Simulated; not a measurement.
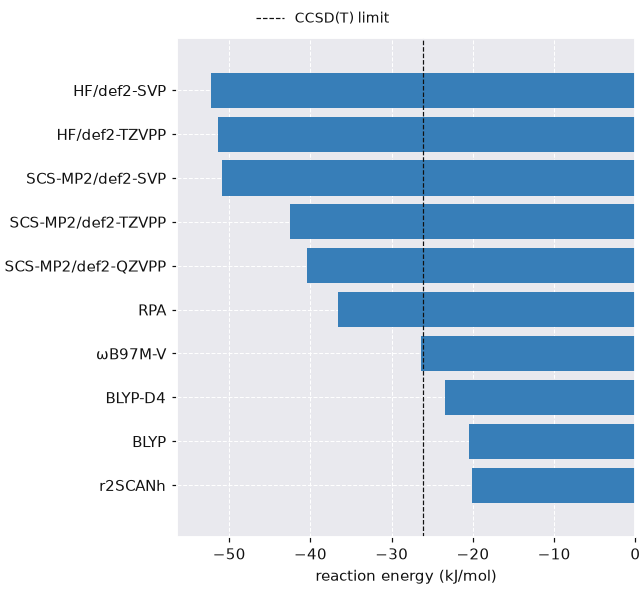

Electronic reaction energy of GeSiH₅F (F[SiH2][GeH3]) + SiH₄O₂ (O[SiH2]O) → GeSiH₆O₂ (O[SiH2][O][GeH3]) + SiH₃F (F[SiH3]) (SMILES in brackets) at several levels (functionals in def2-TZVPP unless a basis is named), isolated molecules at PBE0-D4 triple-zeta geometries, minima by their frequencies, no zero-point or thermal terms. The line is frozen-core CCSD(T) at the basis limit (MP2 extrapolated from triple and quadruple zeta, plus CCSD(T) less MP2 in a smaller set). RPA holds a correlation term that converges slowly with the basis, so part of the distance to the limit is basis error. No dispersion term is added to BLYP and r2SCANh. The distance of HF/def2-SVP, SCS-MP2/def2-SVP, SCS-MP2/def2-TZVPP and SCS-MP2/def2-QZVPP to the limit includes basis error. The limit lies 5.3 kJ/mol from CCSD(T)/def2-TZVPP, so the line itself is uncertain by a part of that.

What do zero-point energy and temperature add?

Zero-point change −4.1 kJ/mol; at 298.15 K and 1 bar the CCSD(T) limit plus thermal terms gives an enthalpy of reaction of −30.6 and a free energy of −30.8 kJ/mol (harmonic PBE0-D4 modes, ideal gas).

What range do the values span, the line included?

From −52.3 kJ/mol (HF/def2-SVP) to −20.1 kJ/mol (r2SCANh).

Note: no scalar relativity up to krypton; outer-core shells are correlated without core-valence functions, which makes the correlated values less sure; one conformer of each flexible molecule.
